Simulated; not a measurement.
CO$_{3}$Si

Input

```
crystal:
  periodic: [false, false, false]
  atoms:
    - {symbol: C, position_ang: [0.604411, -2.555619, 0.109325]}
    - {symbol: O, position_ang: [-1.294689, -0.061500, -1.985725]}
    - {symbol: O, position_ang: [-0.189624, -1.596413, 0.567324]}
    - {symbol: O, position_ang: [0.613406, -2.482596, -1.215429]}
    - {symbol: Si, position_ang: [-0.520411, -1.078205, -1.131692]}
basis:
  gaussian: {orbitals: def2-TZVPD}
output: {forces: true, orbitals: {seedname: orbitals}}
hamiltonian: {xc: pbe0}
```

Command:

```sh
dft run input.yaml --threads 1 --pin off --max-ram 2610MiB --events-out events.jsonl --progress --plain --runs-dir runs
```

Geometry: BLYP-D3(BJ)/def2-SVP.

Level of theory: isolated molecule in a Gaussian basis; Kohn-Sham density functional theory, functional PBE0.

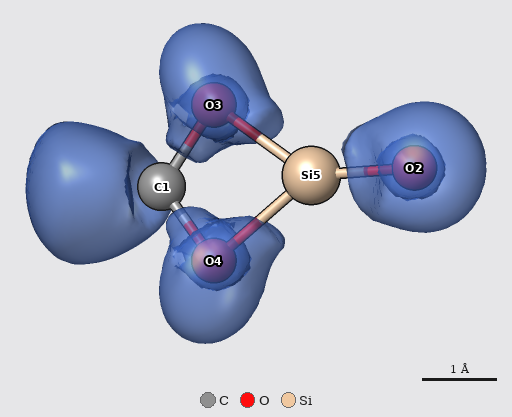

Figure 1. Isosurface of the ELF at 0.75 (blue), seen at a tilt. Only the valence region is drawn (cores and ρ < 0.01 e/Å³ removed).

**Describe the localisation domains.**

The ELF exceeds this value in two regions on O in which the atom's valence shell and bonds are merged, one lobe on C, pointing away from the bonds (lone pairs) and one region wrapped around O (its lone pairs, merged into a ring or cap). Profiles from the grid: C–O (1.33 Å): the ELF peaks at about 0.85 between the atoms; a polar covalent bond. Si–O (1.54 Å): the ELF peaks at about 0.80 in the valence shell of O, 0.6 Å from its nucleus, and is about 0.55 at the midpoint.

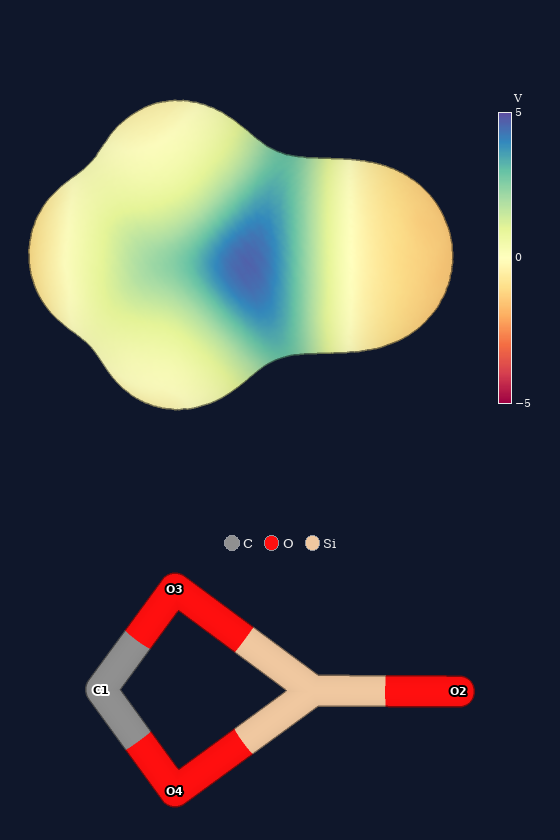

Figure 2. The molecular electrostatic potential painted on the density surface at 0.004 e/bohr³, seen across its widest extent; the colour scale runs from red (negative) to blue (positive). The bare structure is drawn below in the same view.

**Where is the surface potential most negative and most positive?**

The most negative region (about −1.4 V) lies over O2, the most positive (about +4.6 V) over Si5. O2 is a likely acceptor of a hydrogen bond.

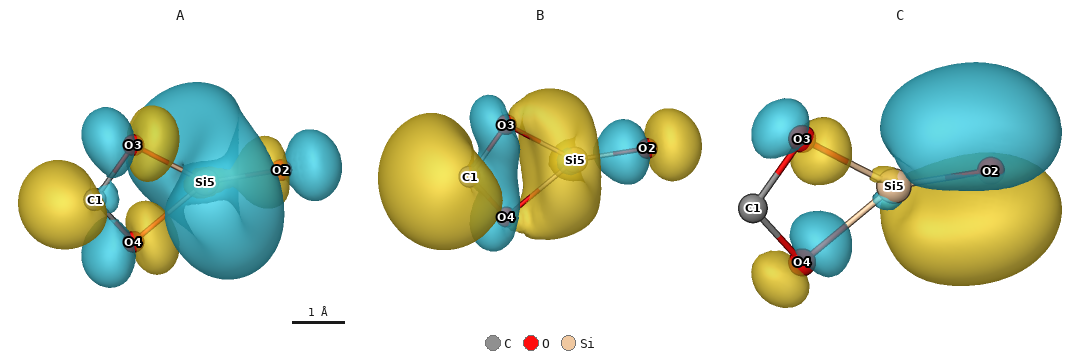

Figure 3. Three frontier orbitals at ±0.08 Å⁻³ᐟ² (yellow and cyan are the two phases), in no order.

**Which picture is the HOMO−1, the HOMO and the LUMO?**

C is the HOMO−1 (−10.11 eV). Its weight (Hirshfeld) is mainly on O2 (about 75 %) and Si5 (about 20 %); it is symmetric in the molecular plane (an in-plane orbital: σ, lone-pair or in-plane π type). B is the HOMO (−8.43 eV). It lies mainly on C1 (about 65 %), Si5 (about 10 %), O2 (about 10 %), O3 (about 10 %) and O4 (about 10 %); it is symmetric in the molecular plane (an in-plane orbital: σ, lone-pair or in-plane π type). A is the LUMO (−2.98 eV). Its weight (Hirshfeld) is mainly on Si5 (about 50 %), O2 (about 15 %), O4 (about 10 %), O3 (about 10 %) and C1 (about 10 %); it is symmetric in the molecular plane (an in-plane orbital: σ, lone-pair or in-plane π type).

**What is the HOMO–LUMO gap?**

5.45 eV between the orbital energies.

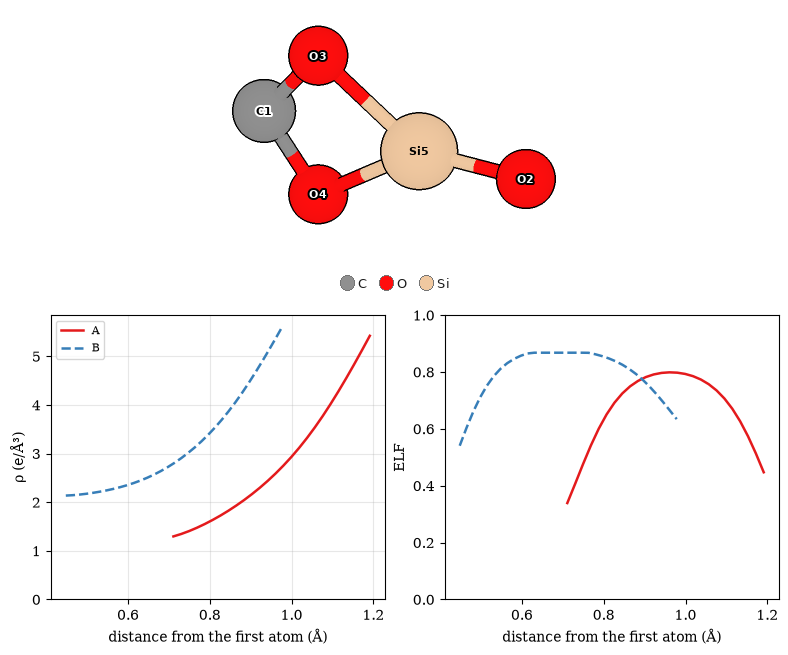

Figure 4. Total electron density and electron localisation function along straight lines between neighbouring atoms. The curves leave out the atomic cores. The structure is drawn too.

**Which curve belongs to which contact (C–O and Si–O)? The first atom named is at distance zero.**

Curve A: Si–O (1.54 Å): ρ at the midpoint is about 1.5 e/Å³; the ELF peaks at about 0.80 in the valence shell of O, 0.6 Å from its nucleus, and is about 0.55 at the midpoint. Curve B: C–O (1.33 Å): ρ at the midpoint is about 2.6 e/Å³; the ELF peaks at about 0.85 between the atoms (a polar covalent bond).

Cost: the run behind this (5 atoms in its input) took 14 s of wall time on one thread of Arm Neoverse N1. The host was shared, so the time is rough. The program was a development build.
